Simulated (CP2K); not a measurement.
**B3N3H6 (borazine): revPBE-D3(BJ)/TZV2P-MOLOPT-PBE-GTH (core potential)**

What is the energy change on altering one bond length of B3N3H6 (borazine) at revPBE-D3(BJ)/TZV2P-MOLOPT-PBE-GTH (core potential)? 

Program for the calculation: CP2K 2026.2.

3 further runs of the same task are left out: 2 that didn't finish, 1 set aside as unsound or not needed.

### 1 The system as given

B3N3H6: 12 atoms, total charge 0, spin state singlet. SMILES: `B1NBNBN1`. The shape is that of a PBE0-D4/def2-TZVP optimisation. This is one conformer, not always the lowest.

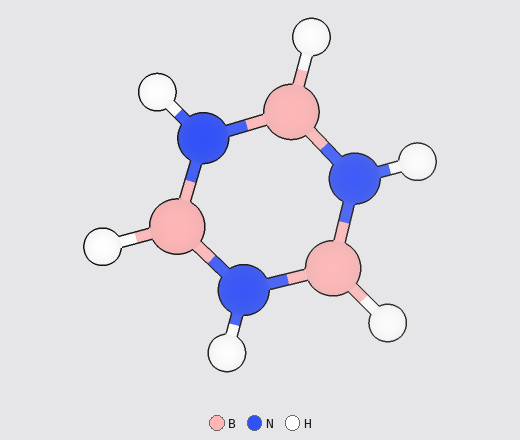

The structure, seen from a chosen angle (boron pink, nitrogen blue, hydrogen white).

### 2 A single-point energy at revPBE-D3(BJ)/TZV2P-MOLOPT-PBE-GTH (core potential)

Input file molecule.xyz:

```xyz
12

B     -0.725600    -1.223220     0.253660
N      0.524170    -0.956610     0.883320
B      1.265120     0.238610     0.655490
N      0.704960     1.188460    -0.246430
B     -0.539530     0.984630    -0.909140
N     -1.229160    -0.231820    -0.636840
H     -1.326890    -2.236960     0.463830
H      0.899850    -1.642240     1.516360
H      2.313570     0.436330     1.198680
H      1.210210     2.040210    -0.423070
H     -0.986620     1.800580    -1.662600
H     -2.110080    -0.397960    -1.093280
```

Input file mol.inp:

```
&GLOBAL
  PROJECT_NAME mol
  RUN_TYPE ENERGY
  PRINT_LEVEL MEDIUM
&END GLOBAL

&FORCE_EVAL
  METHOD QS
  &DFT
    BASIS_SET_FILE_NAME BASIS_MOLOPT_UZH
    POTENTIAL_FILE_NAME POTENTIAL_UZH
    &QS
      METHOD GPW
      EPS_DEFAULT 1.0E-10
    &END QS
    &MGRID
      CUTOFF 400
      REL_CUTOFF 50
      NGRIDS 4
    &END MGRID
    &POISSON
      PERIODIC NONE
      POISSON_SOLVER MULTIPOLE
    &END POISSON
    &SCF
      SCF_GUESS ATOMIC
      EPS_SCF 1.0E-06
      MAX_SCF 80
      ADDED_MOS 10
      &DIAGONALIZATION
        ALGORITHM STANDARD
      &END DIAGONALIZATION
      &MIXING
        METHOD PULAY_MIXING
        ALPHA 0.3
        NBUFFER 4
      &END MIXING
    &END SCF
    &XC
      &XC_FUNCTIONAL
        &PBE
          PARAMETRIZATION REVPBE
        &END PBE
      &END XC_FUNCTIONAL
      &VDW_POTENTIAL
        POTENTIAL_TYPE PAIR_POTENTIAL
        &PAIR_POTENTIAL
          TYPE DFTD3(BJ)
          PARAMETER_FILE_NAME dftd3.dat
          REFERENCE_FUNCTIONAL revPBE
          R_CUTOFF 15
        &END PAIR_POTENTIAL
      &END VDW_POTENTIAL
    &END XC
    &PRINT
      &MOMENTS
        PERIODIC F
        REFERENCE COM
        MAX_MOMENT 1
      &END MOMENTS
      &MO ON
        ENERGIES T
        OCCUPATION_NUMBERS T
        NDIGITS 6
        &EACH
          QS_SCF 0
        &END EACH
        ADD_LAST NUMERIC
      &END MO
      &HIRSHFELD OFF
      &END HIRSHFELD
    &END PRINT
  &END DFT
  &SUBSYS
    &CELL
      ABC 11.4 11.3 10.2
      PERIODIC NONE
    &END CELL
    &TOPOLOGY
      COORD_FILE_NAME molecule.xyz
      COORD_FILE_FORMAT XYZ
      &CENTER_COORDINATES
      &END CENTER_COORDINATES
    &END TOPOLOGY
    &KIND B
      BASIS_SET TZV2P-MOLOPT-PBE-GTH-q3
      POTENTIAL GTH-PBE-q3
    &END KIND
    &KIND N
      BASIS_SET TZV2P-MOLOPT-PBE-GTH-q5
      POTENTIAL GTH-PBE-q5
    &END KIND
    &KIND H
      BASIS_SET TZV2P-MOLOPT-PBE-GTH-q1
      POTENTIAL GTH-PBE-q1
    &END KIND
  &END SUBSYS
&END FORCE_EVAL
```

The run is started by

```bash
$ OMP_NUM_THREADS=1 cp2k.psmp -i mol.inp > mol.out 2>&1
```

Output, shortened:

```text
CP2K| version string:                                       CP2K version 2026.2
[...]
 GLOBAL| Method name                                                        CP2K
[...]
 GLOBAL| Run type                                                         ENERGY
[...]
 DFT| Spin restricted Kohn-Sham (RKS) calculation                            RKS
 DFT| Multiplicity                                                             1
[...]
 DFT| Charge                                                                   0
[...]
 FUNCTIONAL| PBE:
[...]
 QS| Method:                                                                 GPW
[...]
 QS| Density cutoff [a.u.]:                                                200.0
[...]
 QS| Relative density cutoff [a.u.]:                                        25.0
[...]
                             - Atoms:                                         12
[...]
                             - Spherical basis functions:                    258
[...]
 Number of electrons:                                                         30
[...]
     1 NoMix/Diag. 0.30E+00    1.7     1.17418439       -41.5657258378 -4.16E+01
[...]
    24 Pulay/Diag. 0.30E+00    1.7     0.00000098       -42.1752259889  2.08E-07
  *** SCF run converged in    24 steps ***
[...]
  Overlap energy of the core charge distribution:               0.00000839699193
  Self energy of the core charge distribution:               -101.14356104518075
  Core Hamiltonian energy:                                     31.50344715125306
  Hartree energy:                                              40.66185686001950
  Exchange-correlation energy:                                -13.17243941631524
  Dispersion energy:                                           -0.02453793563633
  Total energy:                                               -42.17522598886782
[...]
                     Mulliken Population Analysis
 #  Atom  Element  Kind  Atomic population                           Net charge
       1     B        1          2.347583                              0.652417
       2     N        2          5.521295                             -0.521295
       3     B        1          2.347905                              0.652095
       4     N        2          5.521359                             -0.521359
       5     B        1          2.347165                              0.652835
       6     N        2          5.521780                             -0.521780
       7     H        3          1.037412                             -0.037412
       8     H        3          1.093668                             -0.093668
       9     H        3          1.037141                             -0.037141
      10     H        3          1.093894                             -0.093894
      11     H        3          1.037501                             -0.037501
      12     H        3          1.093297                             -0.093297
[...]
  Dipole moment [Debye]
    X= -0.6416301E-02 Y=  0.5964408E-02 Z=  0.5987709E-02  Total=      0.0106111
 ENERGY| Total FORCE_EVAL ( QS ) energy [hartree]            -42.175225988867822
[...]
```

It took 42 s on 1 thread of Arm Neoverse V2, shared host; peak memory 1.3 GiB.

### 3 The distorted shape, same level

Input file calc.inp:

```
&GLOBAL
  PROJECT_NAME calc
  RUN_TYPE ENERGY
  PRINT_LEVEL MEDIUM
&END GLOBAL

&FORCE_EVAL
  METHOD QS
  &DFT
    BASIS_SET_FILE_NAME BASIS_MOLOPT_UZH
    POTENTIAL_FILE_NAME POTENTIAL_UZH
    &QS
      METHOD GPW
      EPS_DEFAULT 1.0E-10
    &END QS
    &MGRID
      CUTOFF 400
      REL_CUTOFF 50
      NGRIDS 4
    &END MGRID
    &POISSON
      PERIODIC NONE
      POISSON_SOLVER MULTIPOLE
    &END POISSON
    &SCF
      SCF_GUESS ATOMIC
      EPS_SCF 1.0E-06
      MAX_SCF 80
      ADDED_MOS 3
      &DIAGONALIZATION
        ALGORITHM STANDARD
      &END DIAGONALIZATION
      &MIXING
        METHOD BROYDEN_MIXING
        ALPHA 0.3
        NBUFFER 4
      &END MIXING
    &END SCF
    &XC
      &XC_FUNCTIONAL
        &PBE
          PARAMETRIZATION REVPBE
        &END PBE
      &END XC_FUNCTIONAL
      &VDW_POTENTIAL
        POTENTIAL_TYPE PAIR_POTENTIAL
        &PAIR_POTENTIAL
          TYPE DFTD3(BJ)
          PARAMETER_FILE_NAME dftd3.dat
          REFERENCE_FUNCTIONAL revPBE
          R_CUTOFF 15
        &END PAIR_POTENTIAL
      &END VDW_POTENTIAL
    &END XC
    &PRINT
      &MOMENTS
        PERIODIC F
        REFERENCE COM
        MAX_MOMENT 1
      &END MOMENTS
      &MO ON
        ENERGIES T
        OCCUPATION_NUMBERS T
        NDIGITS 6
        &EACH
          QS_SCF 0
        &END EACH
        ADD_LAST NUMERIC
      &END MO
      &HIRSHFELD OFF
      &END HIRSHFELD
    &END PRINT
  &END DFT
  &SUBSYS
    &CELL
      ABC 11.4 11.8 10.2
      PERIODIC NONE
    &END CELL
    &COORD
      B      4.872655     5.028606     5.426780
      N      6.122425     5.295216     6.056440
      B      6.863375     6.490436     5.828610
      N      6.303215     7.440286     4.926690
      B      5.058725     7.236456     4.263980
      N      4.369095     6.020006     4.536280
      H      3.970702     3.507965     5.742041
      H      6.498105     4.609586     6.689480
      H      7.911825     6.688156     6.371800
      H      6.808465     8.292036     4.750050
      H      4.611635     8.052406     3.510520
      H      3.488175     5.853866     4.079840
    &END COORD
    &KIND B
      BASIS_SET TZV2P-MOLOPT-PBE-GTH-q3
      POTENTIAL GTH-PBE-q3
    &END KIND
    &KIND N
      BASIS_SET TZV2P-MOLOPT-PBE-GTH-q5
      POTENTIAL GTH-PBE-q5
    &END KIND
    &KIND H
      BASIS_SET TZV2P-MOLOPT-PBE-GTH-q1
      POTENTIAL GTH-PBE-q1
    &END KIND
  &END SUBSYS
&END FORCE_EVAL
```

The run is started by

```bash
$ OMP_NUM_THREADS=1 cp2k.psmp calc.inp > calc.out
```

Output, shortened:

```text
CP2K| version string:                                       CP2K version 2026.2
[...]
 GLOBAL| Method name                                                        CP2K
[...]
 GLOBAL| Run type                                                         ENERGY
[...]
 DFT| Spin restricted Kohn-Sham (RKS) calculation                            RKS
 DFT| Multiplicity                                                             1
[...]
 DFT| Charge                                                                   0
[...]
 FUNCTIONAL| PBE:
[...]
 QS| Method:                                                                 GPW
[...]
 QS| Density cutoff [a.u.]:                                                200.0
[...]
 QS| Relative density cutoff [a.u.]:                                        25.0
[...]
                             - Atoms:                                         12
[...]
                             - Spherical basis functions:                    258
[...]
 Number of electrons:                                                         30
[...]
     1 NoMix/Diag. 0.30E+00    1.4     1.28611339       -41.5197465464 -4.15E+01
[...]
    33 Broy./Diag. 0.30E+00    1.9     0.00000073       -42.1141559137  4.50E-07
  *** SCF run converged in    33 steps ***
[...]
  Overlap energy of the core charge distribution:               0.00000689532391
  Self energy of the core charge distribution:               -101.14356104518075
  Core Hamiltonian energy:                                     31.22896983249203
  Hartree energy:                                              40.88247078431870
  Exchange-correlation energy:                                -13.05572564797543
  Dispersion energy:                                           -0.02631673268401
  Total energy:                                               -42.11415591370557
[...]
  Dipole moment [Debye]
    X=  0.6348753E+00 Y=  0.1087265E+01 Z= -0.2183239E+00  Total=      1.2778409
 ENERGY| Total FORCE_EVAL ( QS ) energy [hartree]            -42.114155913705567
[...]
```

It took 67 s on 1 thread of Arm Neoverse V2, shared host; peak memory 1.5 GiB.

### 4 Summary of results

At revPBE-D3(BJ)/TZV2P-MOLOPT-PBE-GTH (core potential):

| quantity | value |
| --- | --- |
| first shape: total energy | -42.17523 Eh |
| first shape: dipole moment | 0.01 D |
| first shape: HOMO energy | -6.82 eV |
| first shape: LUMO energy | -0.53 eV |
| first shape: HOMO–LUMO gap | 6.29 eV |
| first shape: dispersion energy | -64.42 kJ/mol |
| distorted shape: total energy | -42.11416 Eh |
| distorted shape: dipole moment | 1.28 D |
| distorted shape: HOMO energy | -6.59 eV |
| distorted shape: LUMO energy | -0.75 eV |
| distorted shape: HOMO–LUMO gap | 5.83 eV |
| distorted shape: dispersion energy | -69.09 kJ/mol |
| energy change with the B1–H7 bond stretched from 1.197 to 1.796 Å | 1.662 eV |

In words: With the B1–H7 bond stretched from 1.197 to 1.796 Å the energy rises by 1.66 eV (160 kJ/mol). The first shape isn't relaxed at this level, so the change isn't measured from a minimum.
